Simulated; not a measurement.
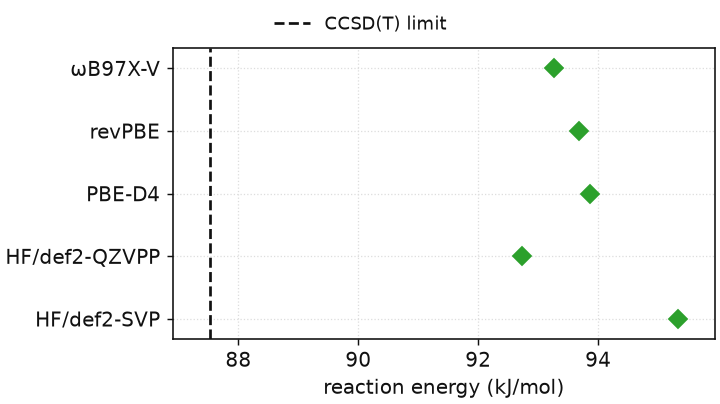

Electronic reaction energy of BSi₂H₅S (SB1[SiH2][SiH2]1) + CH₄ (C) → CH₇BSi₂ (CB1[SiH2][SiH2]1) + H₂S (S) (SMILES in brackets) at several levels (functionals in def2-TZVPP unless a basis is named), isolated molecules at PBE0-D4 triple-zeta geometries, minima by their frequencies, no zero-point or thermal terms. The line is frozen-core CCSD(T) at the basis limit (MP2 extrapolated from triple and quadruple zeta, plus CCSD(T) less MP2 in a smaller set). No dispersion term is added to revPBE. The distance of HF/def2-SVP to the limit includes basis error.

What range do the values span, the line included?

Answer. From 87.5 kJ/mol (CCSD(T) limit) to 95.3 kJ/mol (HF/def2-SVP).

What do zero-point energy and temperature add?

Answer. Zero-point change −8.4 kJ/mol; at 298.15 K and 1 bar the CCSD(T) limit plus thermal terms gives an enthalpy of reaction of 80.1 and a free energy of 73.9 kJ/mol (harmonic PBE0-D4 modes, ideal gas).
